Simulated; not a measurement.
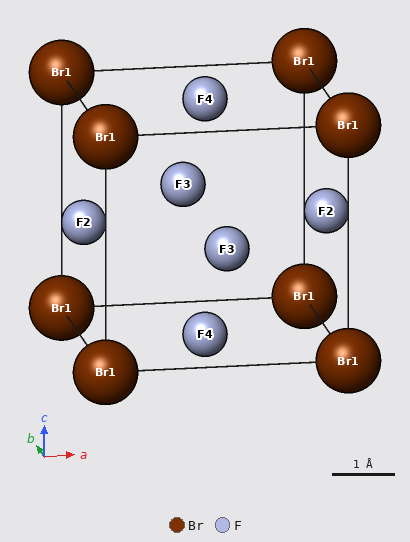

The structure as given in the input (ball-and-stick view of the cell of the calculation, seen slightly off an axis; atoms are numbered from 1 in the order of the input).

**Run report: BrF$_{3}$, single-point calculation**

The run: single-point calculation of BrF$_{3}$ (P4/mmm, 4 atoms in the cell). Method and program: DFT PBE, scalar-relativistic, plane waves, PAW, spin-polarised.

The structure was made by swapping elements on the sites of another compound; it need not be a known phase. It belongs to a series of runs on one base structure; here: Cu3Pd type (P4/mmm, No. 123). Figures and captions count atoms from 1; the log counts them from 0 in places.

## Input
```yaml
crystal:
  lattice:
    - [3.9912851977, 0.0, 0.0]
    - [0.0, 3.9912851977, 0.0]
    - [0.0, 0.0, 3.9502603566]
  atoms:
    - { symbol: Br, position: [0.0, 0.0, 0.0] }
    - { symbol: F, position: [0.0, 0.5, 0.5], spin: 1.0 }
    - { symbol: F, position: [0.5, 0.0, 0.5], spin: 1.0 }
    - { symbol: F, position: [0.5, 0.5, 0.0], spin: 1.0 }
basis:
  ecutwfc: 420
kpoints:
  mp_grid: { grid: [4, 4, 4] }
hamiltonian:
  xc: pbe
scf:
  occupations: { method: gaussian, width: 0.1 }
  lower_state_search: "off"
output:
  forces: true
  stress: true
  eigenvalues: true
  populations: true
magnetization:
  spin_polarized: true
```

Machine: 1 thread of Arm Neoverse V2, 24 GiB of memory available, shared host.

Launched with:
```bash
dft run input.yaml --threads 1 --pin off --max-ram 2560MiB --backend cpu --events-out ev --progress --plain --runs-dir out
```

## What the program printed
```
Engine: dft, aarch64-unknown-linux-gnu
Pseudopotentials: kind: paw
Pseudopotential: Br, paw, valence charge 7, recommended cutoff 420 eV (normal), Br.paw
Pseudopotential: F, paw, valence charge 7, recommended cutoff 420 eV (normal), F.paw
Functional definition: PBE
  parameter kappa = 0.804
  parameter beta = 0.06672455060314922
  exchange = pbe_x(kappa = kappa, mu = beta*pi^2/3)
  correlation = pbe_c(beta = beta)
Crystal: 4 atoms, lattice volume = 62.929 Å³
Basis set: ecut = 420 eV, 1229 PW (Γ), exchange–correlation on 54×54×54 points (8 copies of the dense FFT grid, shifted against one another)
Bands: 20, of which v1, the nominal top of the filled ones, is band 14 counted from 1 (13 counted from 0)
Symmetry: 16 space group operations
Space group: P4/mmm (ITA 123), of the structure as read, at distance tolerance 4.0e-5 Å
Magnetic group: BNS 123.339 (UNI 999), of the structure as read, at distance tolerance 4.0e-5 Å
k-points: 18 of 64
Non-local potential: Br, projectors of the file, l = 0: 2, l = 1: 2, l = 2: 2
Non-local potential: F, projectors of the file, l = 0: 2, l = 1: 2, l = 2: 1
PAW form: soft (Blöchl's): semilocal exchange-correlation on the pseudo side does not see the compensation charge
PAW one-centre angular grid: Br, 110 points (default); XC on 64 Gauss nodes
PAW one-centre angular grid: F, 110 points (default); XC on 64 Gauss nodes
Starting moments: Σ|m| = 3 μB on 3 of 4 sites
Initial wavefunctions: pseudopotential atomic-orbital guess
Functional: x = pbe(κ = 0.804, μ = 0.2195149727645171), c = pbe(β = 0.06672455060314922)
SCF iter   1: F=—  HF=-5198.956381 eV  |F-HF|=—  |Δ(HF+E_count)|=         —  Δρ=9.08e-2 (↑4.01e-2 ↓9.08e-2)  dr2=6.55e0  dr2_m=2.04e0  M=1.021 μB ∫|m|=1.145 μB  β_m=0.30  ethr=3.10e-3  ⟨swp⟩=6.8  Hψ=3328  notcnv=0
preconditioner: auto → Kerker (q_TF=auto, 2.384 Å⁻¹)  [metal: Δε(μ)=0.045 eV  Ē_g=15.749 eV  σ=0.100 eV  W_gap=0.24  n_scr=18 (ndim 8)  ℏωp=24.8 eV  f_vac=0.021  D(μ)=4.51/eV (n_scr^D=56)]
spin=Collinear: Kerker preconditioning applied to the charge; magnetization (m = ρ↑ − ρ↓) channel mixes plain (no charge-response kernel on spin).
SCF iter   2: F=—  HF=-5198.503667 eV  |F-HF|=—  |Δ(HF+E_count)|=   4.53e-1  Δρ=4.00e-2 (↑4.00e-2 ↓2.81e-2)  dr2=5.59e-1  dr2_m=4.74e-1  M=1.546 μB ∫|m|=1.585 μB  β_m=0.30  ethr=3.10e-3  ⟨swp⟩=2.8  Hψ=1404  notcnv=0  defer=18
SCF iter   3: F=—  HF=-5198.488480 eV  |F-HF|=—  |Δ(HF+E_count)|=   1.52e-2  Δρ=2.94e-2 (↑2.79e-2 ↓2.94e-2)  dr2=5.50e-1  dr2_m=3.69e-1  M=1.418 μB ∫|m|=1.455 μB  β_m=0.30  ethr=1.99e-3  ⟨swp⟩=1.9  Hψ=922  notcnv=0  defer=18
SCF iter   4: F=—  HF=-5198.546789 eV  |F-HF|=—  |Δ(HF+E_count)|=   5.83e-2  Δρ=5.14e-2 (↑1.96e-2 ↓5.14e-2)  dr2=2.74e0  dr2_m=2.66e-1  M=2.253 μB ∫|m|=2.265 μB  β_m=0.30  ethr=1.96e-3  ⟨swp⟩=3.0  Hψ=1321  notcnv=0  defer=18
SCF iter   5: F=—  HF=-5198.472594 eV  |F-HF|=—  |Δ(HF+E_count)|=   7.42e-2  Δρ=1.88e-2 (↑1.48e-2 ↓1.88e-2)  dr2=3.83e-1  dr2_m=3.78e-2  M=2.208 μB ∫|m|=2.221 μB  β_m=0.30  ethr=1.96e-3  ⟨swp⟩=1.9  Hψ=1083  notcnv=0  defer=17
SCF iter   6: F=—  HF=-5198.613562 eV  |F-HF|=—  |Δ(HF+E_count)|=   1.41e-1  Δρ=4.76e-2 (↑1.62e-2 ↓4.76e-2)  dr2=1.80e0  dr2_m=4.53e-1  M=1.303 μB ∫|m|=1.355 μB  β_m=0.30  ethr=1.37e-3  ⟨swp⟩=2.3  Hψ=925  notcnv=0  defer=17
SCF iter   7: F=—  HF=-5198.492154 eV  |F-HF|=—  |Δ(HF+E_count)|=   1.21e-1  Δρ=1.51e-2 (↑8.82e-3 ↓1.51e-2)  dr2=8.23e-2  dr2_m=5.53e-2  M=1.667 μB ∫|m|=1.687 μB  β_m=0.30  ethr=1.37e-3  ⟨swp⟩=2.1  Hψ=1177  notcnv=0  defer=20
SCF iter   8: F=—  HF=-5198.542288 eV  |F-HF|=—  |Δ(HF+E_count)|=   5.01e-2  Δρ=2.80e-2 (↑1.02e-2 ↓2.80e-2)  dr2=5.91e-1  dr2_m=1.26e-1  M=1.431 μB ∫|m|=1.458 μB  β_m=0.30  ethr=2.94e-4  ⟨swp⟩=1.2  Hψ=705  notcnv=0  defer=22
SCF iter   9: F=—  HF=-5198.512251 eV  |F-HF|=—  |Δ(HF+E_count)|=   3.00e-2  Δρ=1.51e-2 (↑6.04e-3 ↓1.51e-2)  dr2=1.90e-1  dr2_m=3.58e-2  M=1.543 μB ∫|m|=1.561 μB  β_m=0.30  ethr=2.94e-4  ⟨swp⟩=1.2  Hψ=705  notcnv=0  defer=22
SCF iter  10: F=—  HF=-5198.499161 eV  |F-HF|=—  |Δ(HF+E_count)|=   1.31e-2  Δρ=5.64e-3 (↑2.81e-3 ↓5.64e-3)  dr2=7.85e-3  dr2_m=8.16e-3  M=1.770 μB ∫|m|=1.780 μB  β_m=1.00  ethr=2.94e-4  ⟨swp⟩=1.3  Hψ=866  notcnv=0  defer=22
SCF iter  11: F=—  HF=-5198.503619 eV  |F-HF|=—  |Δ(HF+E_count)|=   4.46e-3  Δρ=3.15e-3 (↑2.40e-3 ↓3.15e-3)  dr2=2.02e-3  dr2_m=2.31e-3  M=1.873 μB ∫|m|=1.884 μB  β_m=1.00  ethr=2.80e-5  ⟨swp⟩=1.6  Hψ=890  notcnv=0  defer=19
SCF iter  12: F=—  HF=-5198.507110 eV  |F-HF|=—  |Δ(HF+E_count)|=   3.49e-3  Δρ=3.18e-3 (↑8.59e-4 ↓3.18e-3)  dr2=6.60e-3  dr2_m=1.57e-3  M=1.898 μB ∫|m|=1.911 μB  β_m=0.30  ethr=7.22e-6  ⟨swp⟩=2.3  Hψ=1178  notcnv=0  defer=19
SCF iter  13: F=—  HF=-5198.508263 eV  |F-HF|=—  |Δ(HF+E_count)|=   1.15e-3  Δρ=3.52e-3 (↑2.00e-3 ↓3.52e-3)  dr2=9.92e-3  dr2_m=3.16e-3  M=1.988 μB ∫|m|=2.000 μB  β_m=1.00  ethr=7.22e-6  ⟨swp⟩=2.3  Hψ=1007  notcnv=0  defer=19
SCF iter  14: F=—  HF=-5198.508655 eV  |F-HF|=—  |Δ(HF+E_count)|=   3.91e-4  Δρ=1.47e-3 (↑1.43e-3 ↓1.47e-3)  dr2=7.56e-4  dr2_m=9.31e-4  M=2.051 μB ∫|m|=2.063 μB  β_m=1.00  ethr=7.22e-6  ⟨swp⟩=1.8  Hψ=913  notcnv=0  defer=19
SCF iter  15: F=—  HF=-5198.510253 eV  |F-HF|=—  |Δ(HF+E_count)|=   1.60e-3  Δρ=1.47e-3 (↑1.34e-3 ↓1.47e-3)  dr2=3.58e-4  dr2_m=8.82e-4  M=2.116 μB ∫|m|=2.128 μB  β_m=1.00  ethr=2.70e-6  ⟨swp⟩=2.1  Hψ=1070  notcnv=0  defer=19
SCF iter  16: F=—  HF=-5198.511348 eV  |F-HF|=—  |Δ(HF+E_count)|=   1.10e-3  Δρ=1.33e-3 (↑1.21e-3 ↓1.33e-3)  dr2=1.65e-4  dr2_m=7.88e-4  M=2.176 μB ∫|m|=2.189 μB  β_m=1.00  ethr=1.28e-6  ⟨swp⟩=2.2  Hψ=1178  notcnv=0  defer=19
SCF iter  17: F=—  HF=-5198.512326 eV  |F-HF|=—  |Δ(HF+E_count)|=   9.78e-4  Δρ=2.27e-3 (↑1.61e-3 ↓2.27e-3)  dr2=1.38e-3  dr2_m=1.69e-3  M=2.255 μB ∫|m|=2.268 μB  β_m=1.00  ethr=5.89e-7  ⟨swp⟩=2.1  Hψ=1195  notcnv=0  defer=19
SCF iter  18: F=—  HF=-5198.514612 eV  |F-HF|=—  |Δ(HF+E_count)|=   2.29e-3  Δρ=6.63e-3 (↑3.99e-3 ↓6.63e-3)  dr2=1.85e-2  dr2_m=9.05e-3  M=2.421 μB ∫|m|=2.433 μB  β_m=1.00  ethr=5.89e-7  ⟨swp⟩=2.0  Hψ=1210  notcnv=0  defer=18
SCF iter  19: F=—  HF=-5198.521729 eV  |F-HF|=—  |Δ(HF+E_count)|=   7.12e-3  Δρ=1.43e-2 (↑8.39e-3 ↓1.43e-2)  dr2=1.11e-1  dr2_m=3.51e-2  M=2.738 μB ∫|m|=2.749 μB  β_m=1.00  ethr=5.89e-7  ⟨swp⟩=2.0  Hψ=1228  notcnv=0  defer=18
SCF iter  20: F=—  HF=-5198.546572 eV  |F-HF|=—  |Δ(HF+E_count)|=   2.48e-2  Δρ=2.74e-2 (↑1.63e-2 ↓2.74e-2)  dr2=4.80e-1  dr2_m=1.15e-1  M=3.308 μB ∫|m|=3.319 μB  β_m=1.00  ethr=5.89e-7  ⟨swp⟩=2.1  Hψ=1253  notcnv=0  defer=18
SCF iter  21: F=—  HF=-5198.602370 eV  |F-HF|=—  |Δ(HF+E_count)|=   5.58e-2  Δρ=3.52e-2 (↑2.34e-2 ↓3.52e-2)  dr2=1.11e0  dr2_m=1.20e-1  M=3.859 μB ∫|m|=3.871 μB  β_m=1.00  ethr=5.89e-7  ⟨swp⟩=3.2  Hψ=1602  notcnv=0  defer=18
SCF iter  22: F=—  HF=-5198.644775 eV  |F-HF|=—  |Δ(HF+E_count)|=   4.24e-2  Δρ=3.26e-2 (↑2.71e-2 ↓3.26e-2)  dr2=1.46e0  dr2_m=2.05e-2  M=3.984 μB ∫|m|=4.000 μB  β_m=0.30  ethr=5.89e-7  ⟨swp⟩=3.4  Hψ=1675  notcnv=0  defer=18
Mixer restart at iter 22: flushing history
spin-set hold released at iteration 22 (site moments' squared step at or under half its running peak, from the soft ceiling on): the magnetisation degrees of freedom join the quasi-Newton model from the next iteration; the mixer history was flushed
SCF iter  23: F=—  HF=-5198.550339 eV  |F-HF|=—  |Δ(HF+E_count)|=   9.44e-2  Δρ=3.59e-2 (↑1.74e-2 ↓3.59e-2)  dr2=6.49e-1  dr2_m=2.16e-1  M=3.751 μB ∫|m|=3.776 μB  β_m=0.29  ethr=5.89e-7  ⟨swp⟩=3.8  Hψ=2154  notcnv=0  defer=18
SCF iter  24: F=—  HF=-5198.546820 eV  |F-HF|=—  |Δ(HF+E_count)|=   3.52e-3  Δρ=2.75e-2 (↑1.48e-2 ↓2.75e-2)  dr2=6.02e-1  dr2_m=8.70e-2  M=3.797 μB ∫|m|=3.821 μB  β_m=0.25  ethr=5.89e-7  ⟨swp⟩=3.3  Hψ=2003  notcnv=0  defer=24
SCF iter  25: F=—  HF=-5198.526029 eV  |F-HF|=—  |Δ(HF+E_count)|=   2.08e-2  Δρ=1.34e-2 (↑1.03e-2 ↓1.34e-2)  dr2=7.57e-2  dr2_m=4.30e-2  M=3.767 μB ∫|m|=3.791 μB  β_m=0.34  ethr=5.89e-7  ⟨swp⟩=3.2  Hψ=1709  notcnv=0  defer=24
SCF iter  26: F=—  HF=-5198.530684 eV  |F-HF|=—  |Δ(HF+E_count)|=   4.65e-3  Δρ=8.63e-3 (↑4.02e-3 ↓8.63e-3)  dr2=2.65e-2  dr2_m=2.02e-2  M=3.716 μB ∫|m|=3.743 μB  β_m=0.67  ethr=5.89e-7  ⟨swp⟩=3.2  Hψ=1598  notcnv=0  defer=24
SCF iter  27: F=—  HF=-5198.535581 eV  |F-HF|=—  |Δ(HF+E_count)|=   4.90e-3  Δρ=4.96e-3 (↑2.19e-3 ↓4.96e-3)  dr2=2.05e-2  dr2_m=3.75e-3  M=3.765 μB ∫|m|=3.788 μB  β_m=0.57  ethr=5.89e-7  ⟨swp⟩=2.9  Hψ=1537  notcnv=0  defer=26
SCF iter  28: F=—  HF=-5198.534477 eV  |F-HF|=—  |Δ(HF+E_count)|=   1.10e-3  Δρ=2.62e-3 (↑9.59e-4 ↓2.62e-3)  dr2=4.89e-3  dr2_m=1.19e-3  M=3.747 μB ∫|m|=3.772 μB  β_m=0.79  ethr=5.89e-7  ⟨swp⟩=2.0  Hψ=1322  notcnv=0  defer=26
SCF iter  29: F=—  HF=-5198.534312 eV  |F-HF|=—  |Δ(HF+E_count)|=   1.66e-4  Δρ=8.48e-4 (↑3.91e-4 ↓8.48e-4)  dr2=4.10e-4  dr2_m=1.47e-4  M=3.748 μB ∫|m|=3.773 μB  β_m=0.89  ethr=5.89e-7  ⟨swp⟩=2.1  Hψ=1182  notcnv=0  defer=26
SCF iter  30: F=—  HF=-5198.534319 eV  |F-HF|=—  |Δ(HF+E_count)|=   7.63e-6  Δρ=4.53e-4 (↑2.07e-4 ↓4.53e-4)  dr2=9.56e-5  dr2_m=4.70e-5  M=3.755 μB ∫|m|=3.780 μB  β_m=0.95  ethr=5.89e-7  ⟨swp⟩=1.3  Hψ=708  notcnv=0  defer=26
SCF iter  31: F=—  HF=-5198.534415 eV  |F-HF|=—  |Δ(HF+E_count)|=   9.60e-5  Δρ=1.68e-4 (↑3.04e-5 ↓1.68e-4)  dr2=2.08e-5  dr2_m=3.64e-6  M=3.761 μB ∫|m|=3.786 μB  β_m=0.97  ethr=3.41e-7  ⟨swp⟩=1.8  Hψ=991  notcnv=0  defer=26
SCF iter  32: F=—  HF=-5198.534416 eV  |F-HF|=—  |Δ(HF+E_count)|=   7.55e-8  Δρ=2.07e-5 (↑6.69e-6 ↓2.07e-5)  dr2=2.13e-7  dr2_m=5.87e-8  M=3.764 μB ∫|m|=3.789 μB  β_m=0.99  ethr=7.42e-8  ⟨swp⟩=1.0  Hψ=694  notcnv=0  defer=26
iter 33 did not close the SCF: its close was put off for a magnetic moment that had not settled (scf_convergence_deferred on its scf_iter line)
SCF iter  33: F=-5198.534416 eV  HF=-5198.534416 eV  |F-HF|=6.40e-8  |Δ(HF+E_count)|=   2.09e-7  Δρ=1.14e-5 (↑2.22e-6 ↓1.14e-5)  dr2=8.31e-8  dr2_m=1.93e-8  M=3.765 μB ∫|m|=3.790 μB  β_m=0.99  ethr=3.57e-10  ⟨swp⟩=5.5  Hψ=2975  notcnv=0
SCF iter  34: F=-5198.534416 eV  HF=-5198.534416 eV  |F-HF|=3.26e-8  |Δ(HF+E_count)|=   5.26e-9  Δρ=7.37e-6 (↑9.90e-7 ↓7.37e-6)  dr2=4.05e-8  dr2_m=6.89e-9  M=3.765 μB ∫|m|=3.791 μB  ethr=2.97e-10  ⟨swp⟩=2.1  Hψ=2151  notcnv=0
SCF 1 converged in 34 iterations: F = -5198.534416 eV  dr2 = 4.05e-8
  greatest PAW one-centre occupation: 0.941 electrons in one spin orbital (limit 2), on the Br atom at site 0 (counted from 0), in its partial waves of l = 0
```

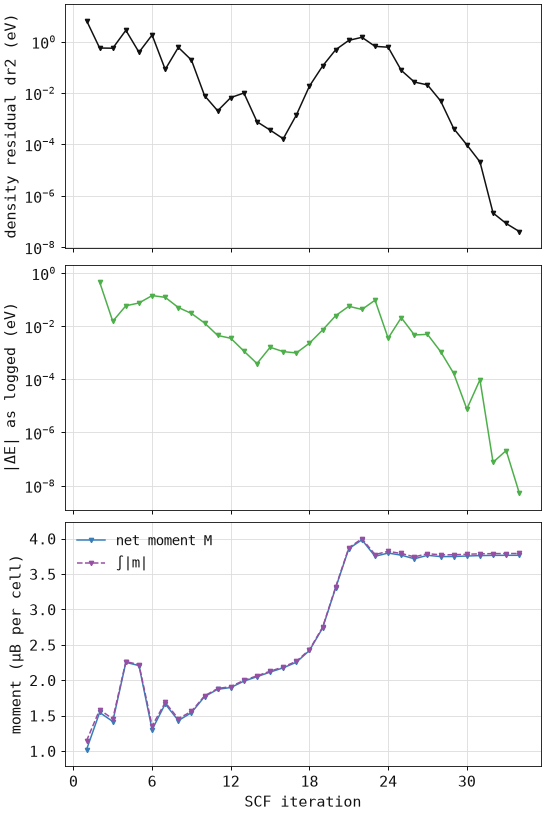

Convergence of the self-consistent field: density residual dr2, size of the energy change and magnetic moment against the SCF iteration. The residual falls unevenly and jumps up by a factor of two or more 9 times on the way down. The net moment goes from 1.0 to 3.8 μB per cell.

```
SCF converged after 34 iterations
Magnetization: 3.7653 μB (15.8827 up, 12.1173 down)
Absolute magnetization: 3.7836 μB (∫|ρ↑−ρ↓|, with the PAW one-centre terms)
Spin contamination: 0.0061 ħ² per cell (⟨S²⟩ above its minimum at these occupations)
Per-site moments (μB) at R_I (Å): [(1.4646152719134466, 1.1582166011598427), (0.6845080947174198, 1.1582166011598427), (0.6845080947174199, 1.1582166011598427), (0.7033522174142012, 1.1582166011598427)]
Free energy (F): -5198.534416 eV
Harris-Foulkes:  -5198.534416 eV  (|F-HF|=3.26e-8)
Internal energy: -5198.494701 eV  (E = F + TS)
E sigma→0 (E₀):  -5198.514558 eV
Entropy (-TS):   -0.039715 eV (-9.929 meV/atom)
Fermi energy:    0.246850 eV
--- Per-component energies (eV) ---
  E_band       = -173.222279
  E_kinetic    = 730.884905
  E_local      = -1918.322674  (includes V_loc(G=0)·N_el)
  E_nonlocal   = 291.368015
  E_hartree    = 662.777970
  E_xc         = -493.383575
  E_vxc        = -396.795910  (∫ρ·V_xc dr)
  E_paw        = -2845.204249  (= ΣΔE_a)
  E_vpaw       = -205.924377  (= ΣTr[D̂ρ^β])
  E_aug_tail   = 0.006004  (compensation charges beyond the density's cutoff)
  E_ewald      = -1626.621097
  E_smearing   = -0.039715  (= −TS)
  E_closure    = -0.000000  (closes the sum)
  Σ components = -5198.534416   (vs F -5198.534416, Δ=0.00e0)
--- Forces (eV/Å), atoms counted from 1 ---
  atom   1  Br    -0.00000000     0.00000000     0.00000000
  atom   2  F      0.00000000    -0.00000000     0.00000000
  atom   3  F      0.00000000    -0.00000000     0.00000000
  atom   4  F      0.00000000     0.00000000     0.00000000
  max |Σ_I F_I| component: 3.73e-29 eV/Å
--- Stress (GPa, compression-positive) ---
       -4.624819       0.000000       0.000000
        0.000000      -4.624819       0.000000
        0.000000       0.000000      -4.800295
  P = ⅓ Tr σ = -4.6833 GPa (-46.833 kbar)
--- Band table (eV; the first three rows and the last of 36) ---
  k-point 0 ↑: bands = ["-20.8357", "-20.1956", "-20.1874", "-14.4446", "-3.4036", "-3.4036", "-3.3760", "-1.4386", "-1.4386", "-1.4378", "-1.3266", "-1.2589", "-1.2589", "0.2630", "0.2630", "0.2732", "10.4368", "10.6968", "10.7631", "14.5156"]
  k-point 1 ↑: bands = ["-20.7386", "-20.2743", "-20.1834", "-14.4915", "-3.1249", "-3.1249", "-3.0304", "-1.6315", "-1.6315", "-1.5423", "-1.4280", "-1.2495", "-1.2495", "-0.5059", "0.0250", "0.0250", "11.1658", "11.2775", "12.2366", "14.6627"]
  k-point 2 ↑: bands = ["-20.5654", "-20.4290", "-20.1794", "-14.5381", "-2.5665", "-2.5665", "-2.2849", "-2.1969", "-2.1969", "-1.7140", "-1.6442", "-1.4298", "-1.1210", "-1.1210", "-0.2341", "-0.2341", "11.8504", "12.0800", "13.8647", "14.7153"]
  k-point 17 ↓: bands = ["-19.1481", "-19.1481", "-19.1404", "-12.7409", "-3.0621", "-3.0271", "-3.0271", "-1.8100", "0.1249", "0.1560", "0.1560", "0.4634", "0.4989", "1.9095", "1.9095", "1.9254", "12.9067", "12.9133", "12.9133", "16.8971"]
--- Löwdin populations: 4 sites ---
  site symbol       q [e]    m [muB]
     0     Br      6.1427     1.7024
     1      F      7.2686     0.6797
     2      F      7.2686     0.6797
     3      F      7.2607     0.6987
  spilling = 0.002124 (of n_electrons = 28.000000)
```

## File populations.tsv
```
# site	symbol	l	j	q_up	q_dn
# orbitals = lowdin
# n_electrons = 28.000000
# spilling = 0.002124
0	Br	0_4S	-	0.999054	0.997860
0	Br	1_4P	-	2.923502	1.222286
1	F	0_2S	-	0.999772	0.997033
1	F	1_2P	-	2.974370	2.297412
2	F	0_2S	-	0.999772	0.997033
2	F	1_2P	-	2.974370	2.297412
3	F	0_2S	-	0.999787	0.997211
3	F	1_2P	-	2.979894	2.283773
```

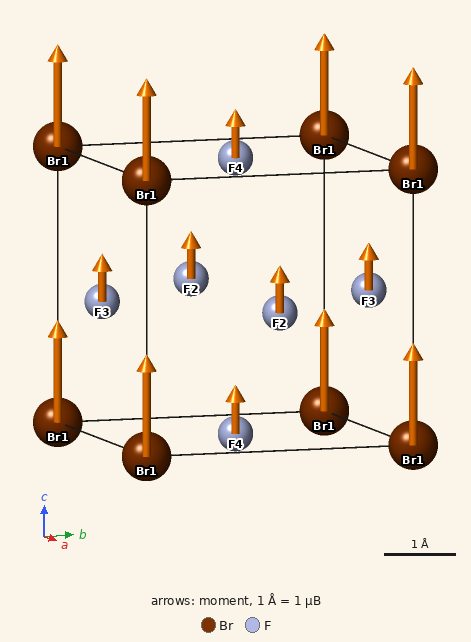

Magnetic moments of the sites as orange arrows (ball-and-stick view of the cell of the calculation, seen slightly off an axis; atoms are numbered from 1 in the order of the input); small moments hardly show. The run is collinear, so the axis drawn is arbitrary. Site moments: Br1 (1.46 μB); F4 (0.70 μB); F2, F3 (0.68 μB). They are counted near the atoms and needn't add up to the moment of the cell.

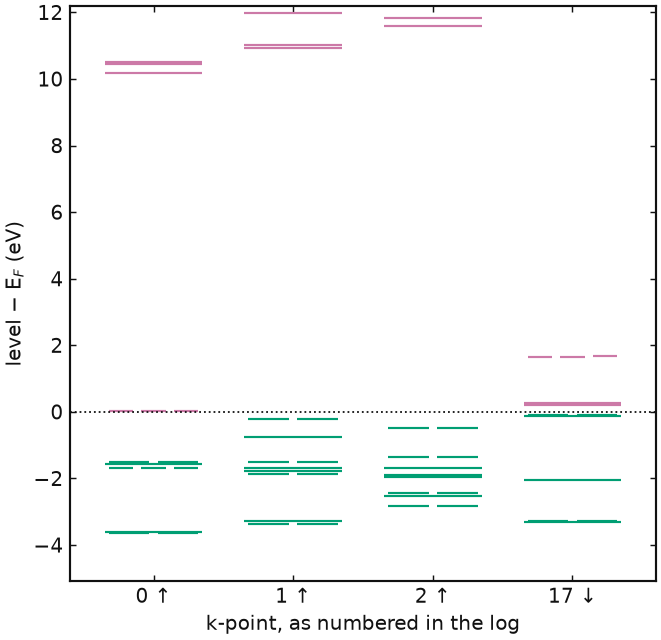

Kohn–Sham levels near the Fermi level (dotted) at the few k-points that the log prints; levels within 0.02 eV of each other stand side by side. The system is metallic on the full mesh.

## Summary

```json
{"quantity": "outcome", "value": "converged"}
{"quantity": "space group (tolerance 0.01 Å)", "value": "P4/mmm (123)"}
{"quantity": "electrons treated", "value": "28"}
{"quantity": "free energy", "value": "−5198.5344 eV"}
{"quantity": "Fermi energy", "value": "0.247 eV"}
{"quantity": "gap on the k-point mesh", "value": "none (metallic)"}
{"quantity": "net moment of the cell", "value": "3.77 μB"}
{"quantity": "integrated absolute moment", "value": "3.78 μB"}
{"quantity": "pressure", "value": "−4.68 GPa"}
{"quantity": "largest force (length of the vector)", "value": "under 0.001 eV/Å"}
{"quantity": "wall time", "value": "7.3 s"}
{"quantity": "peak memory", "value": "0.29 GiB"}
```
